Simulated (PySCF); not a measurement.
## Electronic structure of C3H8O2Si2 (SMILES CC#C[SiH2]O[SiH2]O) in real space

Input

```
{"job": {"kind": "nmr", "xc": "PBE0", "basis": "pcSseg-1"}, "charge": 0, "multiplicity": 1}
C      2.956849    -1.876862    -0.162593
C      2.022046    -0.806460    -0.430951
C      1.240838     0.084353    -0.652774
Si     0.033292     1.443645    -0.978041
O     -1.401298     1.067277    -0.317729
Si    -2.372933     0.615790     0.897711
O     -3.897034     0.558863     0.350870
H      3.839957    -1.484090     0.341431
H      3.263041    -2.347967    -1.096611
H      2.489192    -2.626787     0.475380
H     -0.264137     1.551762    -2.407497
H      0.507885     2.683446    -0.359961
H     -1.907912    -0.696050     1.337928
H     -2.412606     1.649339     1.917266
H     -4.101593     0.191731    -0.505205
```

Run with:

```sh
OMP_NUM_THREADS=1 python probes_run.py task.json out
```

Geometry: GFN2-xTB.

Theory: PBE0/pcSseg-1, SCF density, gas phase, non-relativistic in PySCF 2.14.0.

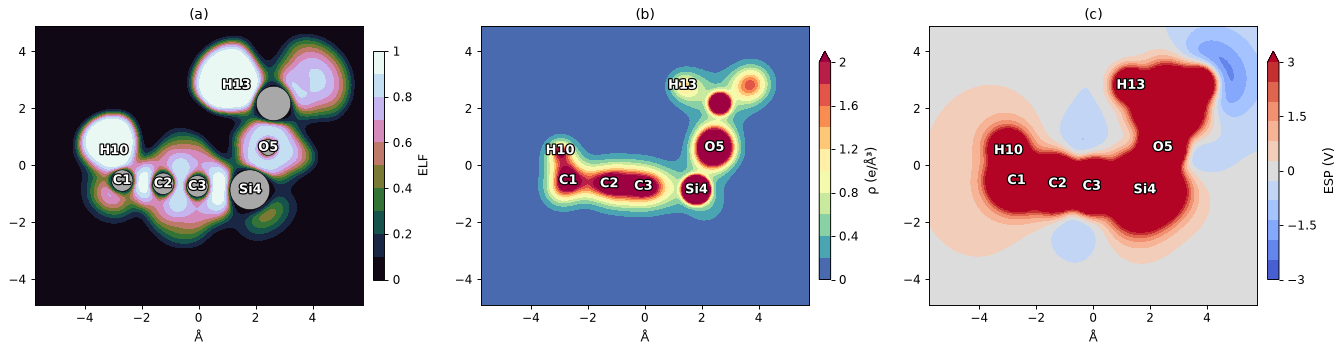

Figure 1. (a) electron localisation function; (b) electron density; (c) molecular electrostatic potential on the plane of atoms C2, C1 and H10. Grey discs cover the atomic cores in the ELF map.

Question: Read the bonding off the picture.

Answer:
- Atoms in the plane: C, Si, O and H.
- C–C (1.21 Å): ρ is about 2.7 e/Å³ halfway; the ELF peaks at about 0.85 between the atoms; a short, multiple covalent bond.
- Si–O (1.62 Å): ρ at the midpoint is about 1.1 e/Å³; the ELF peaks at about 0.85 between the atoms (a polar covalent bond).
- C–Si (1.85 Å): the density is about 0.94 e/Å³ at the midpoint; the ELF peaks at about 0.95 between the atoms, as expected for localised, covalent bonding.
- C–H (1.09 Å): ρ is about 2 e/Å³ halfway; the ELF climbs to about 1 towards the hydrogen, as it does in any bond to H: a covalent bond by its length.
- The ELF also peaks beside O5 and O7, away from the bonds: lone-pair regions.
- In this plane, outside the dense part of the molecule, the potential is most negative (−2.0 V) near O7, which lies off the plane.

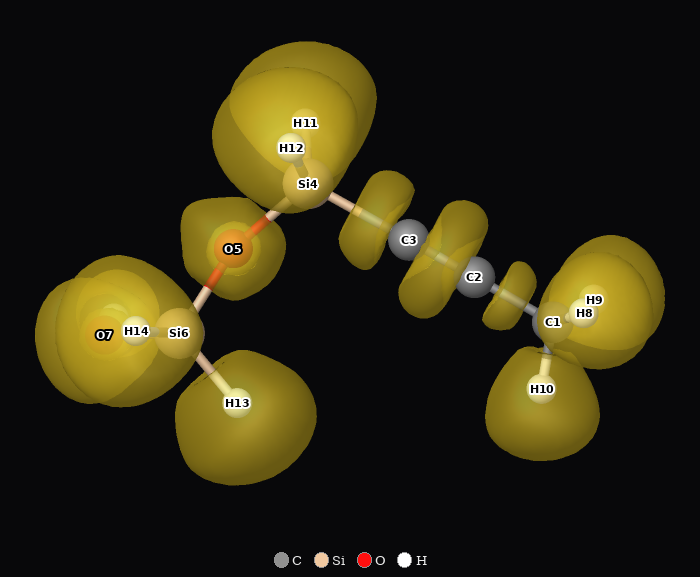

Figure 2. Isosurface of the electron localisation function at 0.75 (yellow), seen across its widest extent. Only the valence region is drawn (cores and ρ < 0.01 e/Å³ removed).

Question: Where are the electrons localised?

Answer: At this value the surface marks out two regions between bonded C–C atoms (shared pairs), one region between bonded C–Si atoms (shared pairs), seven regions around hydrogen nuclei, one region on O in which the atom's valence shell and bonds are merged and one joined region spread over several atoms (H, O), in which their bonds and any lone pairs are merged.

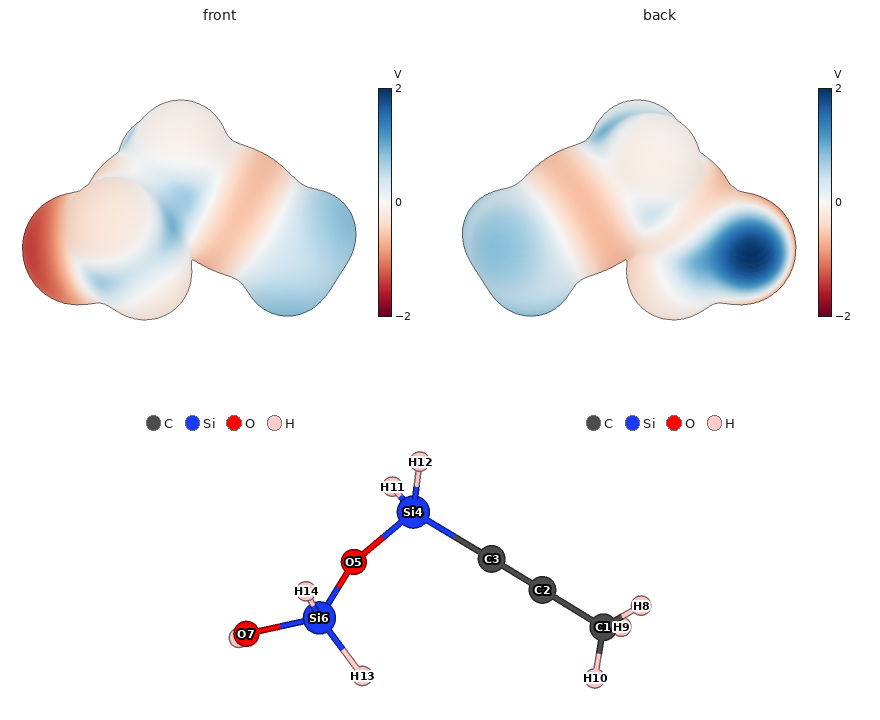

Figure 3. The electrostatic potential painted on the density surface at 0.001 e/bohr³, seen from the front and from behind; the colour scale runs from red (negative) to blue (positive). The bare structure is drawn below in the same view.

Question: Where is the surface potential most negative and most positive?

Answer: The most negative region (about −1.3 V) lies over O7, the most positive (about +1.9 V) over H15. O7 is a likely acceptor of a hydrogen bond.

Question: How polar is the molecule by this calculation?

Answer: Its dipole moment is 2.66 D.

Time and hardware: the PBE0/pcSseg-1 NMR shielding run behind this (15 atoms in its input) took 58 s of wall time on one thread of Arm Neoverse N1, with a peak memory of 0.78 GiB. The host was shared with other jobs, which can slow a run.
